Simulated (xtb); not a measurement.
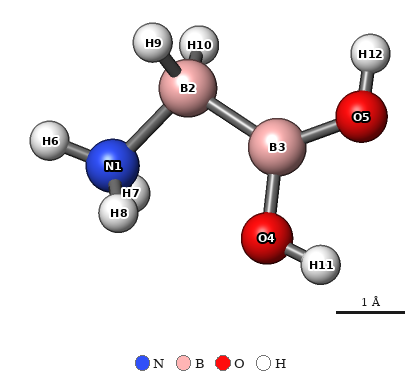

Fig. 1: The starting structure (ball-and-stick view, seen at a tilt; atoms are numbered from 1 in the order of the input). Bond lengths as drawn: B–B 1.70 Å, B–H 1.20 Å, B–N 1.66 Å, B–O 1.38 Å, H–N 1.01 Å and H–O 0.95 to 0.96 Å.

## Geometry relaxation, with input and output: B2NH7O2 (part 1 of 5)

B2NH7O2, computed with GFN1-xTB (xtb 6.7.1).

The geometry comes from this level: GFN2-xTB.

## Log
```
* xtb version 6.7.1
   ID    Z sym.   atoms
    1    7 N      1
    2    5 B      2, 3
    3    8 O      4, 5
    4    1 H      6-12

           -------------------------------------------------
          |                Calculation Setup                |
           -------------------------------------------------

          program call               : xtb mol.xyz --gfn 1 --ohess vtight -P 1
          coordinate file            : mol.xyz
          omp threads                :                     1

           -------------------------------------------------
          |                 G F N 1 - x T B                 |
           -------------------------------------------------

      * Hamiltonian:
        H0-scaling (s, p, d)           1.850000    2.250000    2.000000
        zeta-weighting                 0.000000
      * Dispersion:
        s8                             2.400000
        a1                             0.630000
        a2                             5.000000
        s9                             0.000000
      * Repulsion:
        kExp                           1.500000
        rExp                           1.000000
      * Coulomb:
        alpha                          2.000000
        third order                    atomic
        anisotropic                    false
      * Halogen bond correction:
        rad-scale                      1.300000
        damping                        0.440000

          ...................................................
          :                      SETUP                      :
          :.................................................:
          :  # basis functions                  34          :
          :  # atomic orbitals                  34          :
          :  # shells                           24          :
          :  # electrons                        30          :
          :  # halogen bonds                     0          :
          :  max. iterations                   250          :
          :  Hamiltonian                  GFN1-xTB          :
          :  restarted?                      false          :
          :  GBSA solvation                  false          :
          :  PC potential                    false          :
          :  electronic temp.          300.0000000     K    :
          :  accuracy                    1.0000000          :
          :  -> integral cutoff          0.2500000E+02      :
          :  -> integral neglect         0.1000000E-07      :
          :  -> SCF convergence          0.1000000E-05 Eh   :
          :  -> wf. convergence          0.2000000E-04 e    :
          :  Broyden damping             0.4000000          :
          :  net charge                          0          :
          :  unpaired electrons                  0          :
          ...................................................

 iter      E             dE          RMSdq      gap      omega  full diag
   1    -19.3703275 -0.193703E+02  0.764E+00    6.99       0.0  T
   2    -19.4542104 -0.838829E-01  0.431E+00    6.37       1.0  T
   3    -19.4566403 -0.242994E-02  0.114E+00    5.86       1.0  T
   4    -19.4580033 -0.136300E-02  0.213E-01    5.79       1.0  T
   5    -19.4583169 -0.313578E-03  0.125E-01    5.82       1.0  T
   6    -19.4584619 -0.145034E-03  0.341E-02    5.90       1.0  T
   7    -19.4584741 -0.121389E-04  0.250E-03    5.89      11.5  T
   8    -19.4584741 -0.612264E-07  0.131E-04    5.89     220.3  T
   9    -19.4584741 -0.382094E-10  0.231E-05    5.89    1248.4  T

   *** convergence criteria satisfied after 9 iterations ***

         #    Occupation            Energy/Eh            Energy/eV
      -------------------------------------------------------------
         1        2.0000           -0.8123357             -22.1048
       ...           ...                  ...                  ...
         9        2.0000           -0.5316016             -14.4656
        10        2.0000           -0.5252788             -14.2936
        11        2.0000           -0.4986728             -13.5696
        12        2.0000           -0.4780007             -13.0071
        13        2.0000           -0.4663806             -12.6909
        14        2.0000           -0.4089503             -11.1281
        15        2.0000           -0.3842886             -10.4570 (HOMO)
        16                         -0.1677943              -4.5659 (LUMO)
        17                         -0.1427172              -3.8835
        18                         -0.0975107              -2.6534
        19                         -0.0901689              -2.4536
        20                         -0.0831852              -2.2636
       ...                                ...                  ...
        34                          0.6539255              17.7942
      -------------------------------------------------------------
                  HL-Gap            0.2164944 Eh            5.8911 eV
             Fermi-level           -0.2760415 Eh           -7.5115 eV

 SCC (total)                   0 d,  0 h,  0 min,  0.011 sec
 SCC setup                      ...        0 min,  0.000 sec (  0.933%)
 Dispersion                     ...        0 min,  0.000 sec (  0.503%)
 classical contributions        ...        0 min,  0.000 sec (  0.205%)
 integral evaluation            ...        0 min,  0.003 sec ( 22.202%)
 iterations                     ...        0 min,  0.003 sec ( 29.140%)
 molecular gradient             ...        0 min,  0.005 sec ( 45.179%)
 printout                       ...        0 min,  0.000 sec (  1.707%)

         :::::::::::::::::::::::::::::::::::::::::::::::::::::
         ::                     SUMMARY                     ::
         :::::::::::::::::::::::::::::::::::::::::::::::::::::
         :: total energy             -19.297154109745 Eh    ::
         :: gradient norm              0.026746520447 Eh/a0 ::
         :: HOMO-LUMO gap              5.891111903566 eV    ::
         ::.................................................::
         :: SCC energy               -19.458474129085 Eh    ::
         :: -> electrostatic           0.106962803630 Eh    ::
         :: repulsion energy           0.164608228550 Eh    ::
         :: dispersion energy         -0.003288209210 Eh    ::
         :: halogen bond corr.         0.000000000000 Eh    ::
         :: add. restraining           0.000000000000 Eh    ::
         :: total charge              -0.000000000000 e     ::
         :::::::::::::::::::::::::::::::::::::::::::::::::::::

      -----------------------------------------------------------
     |                   =====================                   |
     |                        A N C O P T                        |
     |                   =====================                   |
     |               Approximate Normal Coordinate               |
     |                Rational Function Optimizer                |
      -----------------------------------------------------------
      -----------------------------------------------------------
     |                   =====================                   |
     |                        A N C O P T                        |
     |                   =====================                   |
     |               Approximate Normal Coordinate               |
     |                Rational Function Optimizer                |
      -----------------------------------------------------------

          ...................................................
          :                      SETUP                      :
          :.................................................:
          :   optimization level         verytight          :
          :   max. optcycles                   240          :
          :   ANC micro-cycles                  20          :
          :   degrees of freedom                30          :
          :.................................................:
          :   RF solver                   davidson          :
          :   write xtbopt.log                true          :
          :   linear?                        false          :
          :   energy convergence         0.1000000E-06 Eh   :
          :   grad. convergence          0.2000000E-03 Eh/α :
          :   maxmium RF displ.          1.0000000          :
          :   Hlow (freq-cutoff)         0.1000000E-01      :
          :   Hmax (freq-cutoff)         5.0000000          :
          :   S6 in model hess.         20.0000000          :
          ...................................................

generating ANC from exact Hessian ...
Using Lindh-Hessian (1995)
 Shifting diagonal of input Hessian by    8.2364873238385573E-003
 Lowest  eigenvalues of input Hessian
    0.000000    0.000000    0.000000    0.000000    0.000000    0.000000
    0.010000    0.010962    0.013518    0.020463    0.024512    0.026549
    0.033037    0.038077    0.041585    0.050836    0.054905    0.069391
 Highest eigenvalues
    1.125492    1.269365    1.417005    1.448001    1.487674    1.672277

........................................................................
.............................. CYCLE    1 ..............................
........................................................................

 iter      E             dE          RMSdq      gap      omega  full diag
   1    -19.4584741 -0.194585E+02  0.128E-05    5.89       0.0  T
   2    -19.4584741 -0.969891E-12  0.423E-06    5.89    6819.7  T
   3    -19.4584741  0.177636E-13  0.214E-06    5.89   13508.5  T
     SCC iter.                  ...        0 min,  0.001 sec
     gradient                   ...        0 min,  0.005 sec
 * total energy  :   -19.2971541 Eh     change       -0.1776357E-12 Eh
   gradient norm :     0.0267464 Eh/α   predicted     0.0000000E+00 (-100.00%)
   displ. norm   :     0.1688172 α      lambda       -0.1686618E-02
   maximum displ.:     0.1209119 α      in ANC's #2, #9, #11, ...

........................................................................
.............................. CYCLE    2 ..............................
........................................................................

 iter      E             dE          RMSdq      gap      omega  full diag
   1    -19.4581508 -0.194582E+02  0.426E-02    5.97       0.0  T
   2    -19.4581569 -0.613210E-05  0.195E-02    5.98       1.5  T
   3    -19.4581571 -0.211883E-06  0.699E-03    5.98       4.1  T
   4    -19.4581571 -0.164616E-08  0.138E-03    5.98      20.9  T
   5    -19.4581572 -0.341685E-08  0.198E-04    5.98     145.8  T
   6    -19.4581572 -0.118998E-09  0.220E-05    5.98    1309.5  T
     SCC iter.                  ...        0 min,  0.002 sec
     gradient                   ...        0 min,  0.005 sec
 * total energy  :   -19.2980796 Eh     change       -0.9255161E-03 Eh
   gradient norm :     0.0096073 Eh/α   predicted    -0.8673429E-03 (  -6.29%)
   displ. norm   :     0.0714236 α      lambda       -0.2656581E-03
   maximum displ.:     0.0499950 α      in ANC's #7, #11, #3, ...

........................................................................
.............................. CYCLE    3 ..............................
........................................................................

 iter      E             dE          RMSdq      gap      omega  full diag
   1    -19.4578755 -0.194579E+02  0.148E-02    6.00       0.0  T
   2    -19.4578771 -0.157954E-05  0.585E-03    6.00       4.9  T
   3    -19.4578771 -0.710487E-07  0.266E-03    5.99      10.8  T
   4    -19.4578771 -0.314976E-08  0.727E-04    5.99      39.7  T
   5    -19.4578771 -0.534602E-09  0.126E-04    5.99     228.5  T
   6    -19.4578771 -0.267448E-10  0.119E-05    5.99    2421.9  T
     SCC iter.                  ...        0 min,  0.002 sec
     gradient                   ...        0 min,  0.006 sec
 * total energy  :   -19.2982018 Eh     change       -0.1221649E-03 Eh
   gradient norm :     0.0024932 Eh/α   predicted    -0.1335060E-03 (   9.28%)
   displ. norm   :     0.0258846 α      lambda       -0.2313542E-04
   maximum displ.:     0.0143472 α      in ANC's #1, #5, #3, ...

........................................................................
.............................. CYCLE    4 ..............................
........................................................................

 iter      E             dE          RMSdq      gap      omega  full diag
   1    -19.4575731 -0.194576E+02  0.516E-03    6.01       0.0  T
   2    -19.4575732 -0.449254E-07  0.263E-03    6.01      11.0  T
   3    -19.4575732 -0.164243E-08  0.608E-04    6.01      47.5  T
   4    -19.4575732 -0.197950E-09  0.104E-04    6.01     278.4  T
   5    -19.4575732 -0.233698E-10  0.178E-05    6.01    1621.1  T
     SCC iter.                  ...        0 min,  0.001 sec
     gradient                   ...        0 min,  0.006 sec
 * total energy  :   -19.2982154 Eh     change       -0.1361790E-04 Eh
   gradient norm :     0.0011104 Eh/α   predicted    -0.1157557E-04 ( -15.00%)
   displ. norm   :     0.0453161 α      lambda       -0.1095535E-04
   maximum displ.:     0.0324895 α      in ANC's #1, #3, #2, ...

........................................................................
.............................. CYCLE    5 ..............................
........................................................................

 iter      E             dE          RMSdq      gap      omega  full diag
   1    -19.4572382 -0.194572E+02  0.642E-03    6.02       0.0  T
   2    -19.4572384 -0.193029E-06  0.298E-03    6.02       9.7  T
   3    -19.4572384 -0.961875E-08  0.943E-04    6.02      30.6  T
   4    -19.4572384 -0.339494E-09  0.144E-04    6.02     200.9  T
   5    -19.4572384 -0.768701E-10  0.306E-05    6.02     942.9  T
     SCC iter.                  ...        0 min,  0.001 sec
     gradient                   ...        0 min,  0.008 sec
 * total energy  :   -19.2982233 Eh     change       -0.7873071E-05 Eh
   gradient norm :     0.0012449 Eh/α   predicted    -0.5483608E-05 ( -30.35%)
   displ. norm   :     0.0390238 α      lambda       -0.6803869E-05
   maximum displ.:     0.0269890 α      in ANC's #1, #3, #4, ...

........................................................................
.............................. CYCLE    6 ..............................
........................................................................

 iter      E             dE          RMSdq      gap      omega  full diag
   1    -19.4573072 -0.194573E+02  0.256E-03    6.02       0.0  T
   2    -19.4573072 -0.350871E-07  0.115E-03    6.02      25.1  T
   3    -19.4573072 -0.204991E-08  0.394E-04    6.02      73.3  T
   4    -19.4573072 -0.584457E-10  0.712E-05    6.02     405.2  T
   5    -19.4573072 -0.926548E-11  0.162E-05    6.02    1784.1  T
     SCC iter.                  ...        0 min,  0.002 sec
     gradient                   ...        0 min,  0.006 sec
 * total energy  :   -19.2982303 Eh     change       -0.7016734E-05 Eh
   gradient norm :     0.0013652 Eh/α   predicted    -0.3402286E-05 ( -51.51%)
   displ. norm   :     0.0828620 α      lambda       -0.1201184E-04
   maximum displ.:     0.0567118 α      in ANC's #1, #3, #4, ...

........................................................................
.............................. CYCLE    7 ..............................
........................................................................
```

Run time: the xtb run behind this (12 atoms in its input) took 1.4 s of wall time on one thread of Intel Xeon Platinum 8259CL (Skylake/Cascade Lake). Command: `xtb mol.xyz --gfn 1 --ohess vtight -P 1 > out.txt`. The host was shared with other jobs, which can slow a run.
